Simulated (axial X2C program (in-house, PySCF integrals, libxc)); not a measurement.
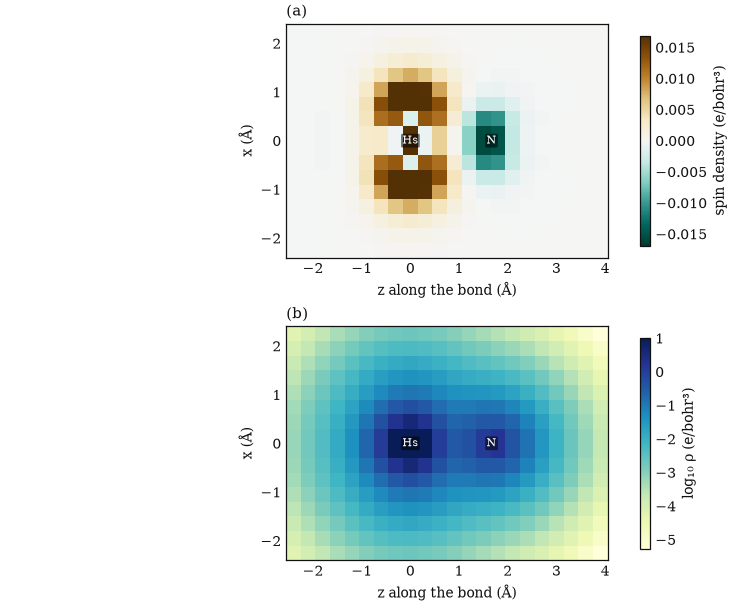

**Figure 1.** (a) spin density; (b) electron density on a logarithmic scale, in a plane that holds the axis, at 1.67 Å, on points 0.3 Å apart (one half computed, the other mirrored); the structure near the nuclei is finer than these points.

**Relativistic diatomic calculation, with input and output: HsN**

- system: HsN, single determinant with Ω = 5/2.
- method: PBE0, two-component X2C with atomic mean-field Coulomb and Gaunt terms, Hs dyall-cv3z, N dyall-av3z (cores contracted) (axial X2C program (in-house, PySCF integrals, libxc))

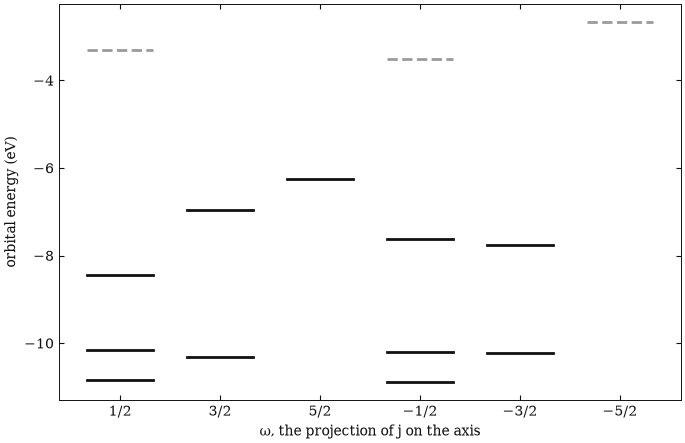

**Figure 2.** Orbital energies near the frontier at 1.67 Å, filled (solid) and empty (dashed). The highest filled spinor (5/2; 95 % Hs d, 2 % N d) lies at −6.26 eV, the lowest empty one (−1/2; 43 % Hs p, 29 % Hs d) at −3.52 eV.

These pictures come from the run below.

## The input
```
{"zs": [108, 7], "q": 0, "bas": ["dyall-cv3z", "dyall-av3z"], "levels": ["PBE0", "HF", "B3LYP"], "cc": true, "r0": 1.85, "thr": -2.0, "nmax": 90, "npts": 10, "nst": 2, "ntry": 6}
```

The line is the task of a batch: nuclear charges, charge, bases, the levels to run, a first guess of the distance and further settings. This report covers PBE0 with spin-orbit coupling. The log is that of the reference distance 1.666 Å, started from orbitals converged before.

Launched within a batch (the task file carries these settings):
```bash
python <driver script> task.json out
```

## Output
```
two-component X2C + atomic mean field  PBE0
basis functions 278  fitting functions 1231  grid points 5075
iter        total energy     max residual
   1     -42831.181277349     1.83e-05
   2     -42831.181277361     1.92e-05
   3     -42831.181277364     2.88e-05
   4     -42831.181277369     1.35e-05
converged
one-electron -58113.21956684  Coulomb 15771.68492778  exact exchange -165.31683362  xc functional -509.87946807  nuclear repulsion 240.13083521  atomic mean-field constant -54.58117183
```

## What the run reported

```
   quantity                                                                 value
    outcome                           not converged in a step after the SCF shown
   hardware  1 thread of Arm Neoverse V2, 24 GiB of memory available, shared host
  wall time                                                                  15 s
peak memory                                                              0.94 GiB
```

## Diagnosis

The SCF whose log is shown converged, but a later step did not. The run therefore gave no full result.
